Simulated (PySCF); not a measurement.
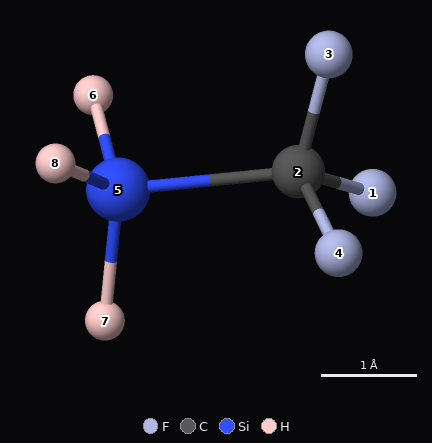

Figure 1. The input geometry (ball-and-stick view, seen at a tilt; atoms are numbered from 1 in the order of the input). Bond lengths as drawn: C–F 1.35 Å, C–Si 1.95 Å and H–Si 1.46 Å.

## Spin–spin coupling calculation, with input and output: CH3F3Si

CH3F3Si, computed with LDA/aug-cc-pVDZ indirect spin-spin coupling, non-relativistic, IEF-PCM chloroform (PySCF 2.14.0).

The geometry comes from this level: GFN2-xTB. It belongs to a series of runs on one base structure; here: solvent chloroform; LDA/aug-cc-pVDZ; grid level 1; guess atom. Figures and captions count atoms from 1; the log counts them from 0 in places.

## Input
```
{"job": {"kind": "j", "xc": "LDA", "basis": "aug-cc-pVDZ", "solvent": "chloroform", "grid": 1, "scf": {"guess": "atom"}}, "charge": 0, "multiplicity": 1}
F      1.531121    -0.209961    -1.109618
C      0.911185    -0.048143     0.076980
F      1.446693     1.058938     0.630317
F      1.308469    -1.080037     0.849078
Si    -1.026527     0.057990    -0.094790
H     -1.256390     1.215126    -0.951736
H     -1.406131    -1.213745    -0.698402
H     -1.499363     0.229245     1.273607
```

The first line tells a small driver script what to run in PySCF; the rest is the geometry in Å.

Launched with:
```bash
OMP_NUM_THREADS=1 python <driver script> task.json out
```

## What the program printed
```
final grid: 34912 points
cycle   1  E = -625.4712631227  dE =  7.258e-01  |g| = 6.244e-01  |ddm| = 6.930e+00
cycle   2  E = -625.4087064073  dE =  6.256e-02  |g| = 9.228e-01  |ddm| = 2.600e+00
cycle   3  E = -625.5444583990  dE = -1.358e-01  |g| = 1.196e-01  |ddm| = 1.102e+00
cycle   4  E = -625.5472592272  dE = -2.801e-03  |g| = 4.038e-02  |ddm| = 3.183e-01
cycle   5  E = -625.5476063814  dE = -3.472e-04  |g| = 8.237e-03  |ddm| = 8.253e-02
cycle   6  E = -625.5476251746  dE = -1.879e-05  |g| = 1.463e-03  |ddm| = 2.796e-02
cycle   7  E = -625.5476257675  dE = -5.930e-07  |g| = 1.696e-04  |ddm| = 4.822e-03
cycle   8  E = -625.5476257721  dE = -4.617e-09  |g| = 6.895e-05  |ddm| = 3.085e-04
cycle   9  E = -625.5476257728  dE = -6.695e-10  |g| = 2.682e-05  |ddm| = 9.054e-05
converged SCF energy = -625.5476257728

Indirect spin-spin couplings (Hz)
  i      j    bonds     total        FC       PSO       DSO        SD
  0 F    1 C    1   -324.241  -302.427   -29.109     1.388     5.907
  0 F    2 F    2     67.484    43.062   -19.592    -0.260    44.274
  0 F    3 F    2     67.753    43.316   -19.618    -0.259    44.314
  0 F    4 Si   2    -35.148   -36.448     2.632     0.038    -1.370
  0 F    5 H    3     -2.508    -2.136    -0.099    -0.022    -0.251
  0 F    6 H    3     -2.496    -2.130    -0.095    -0.018    -0.253
  0 F    7 H    3     18.928    20.336     0.240    -1.806     0.158
  1 C    2 F    1   -324.233  -302.410   -29.115     1.388     5.903
  1 C    3 F    1   -324.189  -302.383   -29.100     1.388     5.906
  1 C    4 Si   1    -63.864   -63.132     0.841    -0.177    -1.396
  1 C    5 H    2      0.836     0.825    -0.186     0.153     0.045
  1 C    6 H    2      0.788     0.775    -0.187     0.156     0.045
  1 C    7 H    2      0.770     0.755    -0.188     0.158     0.045
  2 F    3 F    2     67.792    43.468   -19.740    -0.258    44.322
  2 F    4 Si   2    -35.141   -36.460     2.646     0.038    -1.366
  2 F    5 H    3     -2.514    -2.141    -0.097    -0.024    -0.251
  2 F    6 H    3     18.905    20.315     0.239    -1.807     0.157
  2 F    7 H    3     -2.483    -2.118    -0.098    -0.011    -0.256
  3 F    4 Si   2    -35.208   -36.564     2.657     0.037    -1.339
  3 F    5 H    3     18.941    20.359     0.235    -1.808     0.155
  3 F    6 H    3     -2.483    -2.113    -0.103    -0.010    -0.257
  3 F    7 H    3     -2.487    -2.119    -0.101    -0.011    -0.257
  4 Si   5 H    1   -162.220  -162.531     0.706    -0.232    -0.163
  4 Si   6 H    1   -161.953  -162.264     0.708    -0.232    -0.164
  4 Si   7 H    1   -161.757  -162.069     0.708    -0.233    -0.164
  5 H    6 H    2      1.442     3.260     0.479    -2.365     0.069
  5 H    7 H    2      1.413     3.228     0.479    -2.363     0.069
  6 H    7 H    2      1.346     3.158     0.477    -2.358     0.069
```

## Summary

```tsv
quantity	value
outcome	converged
total energy	−625.547626 hartree
HOMO	−8.12 eV
LUMO	−0.93 eV
dipole moment	2.86 D
hardware	1 CPU thread, shared host
wall time	4.8 s
peak memory	0.46 GiB
```

## Notes

Settings chosen away from the usual ones: solvent chloroform; LDA/aug-cc-pVDZ; grid level 1; guess atom.

Hardware: one thread of Arm Neoverse V1. The machine was shared with other jobs.
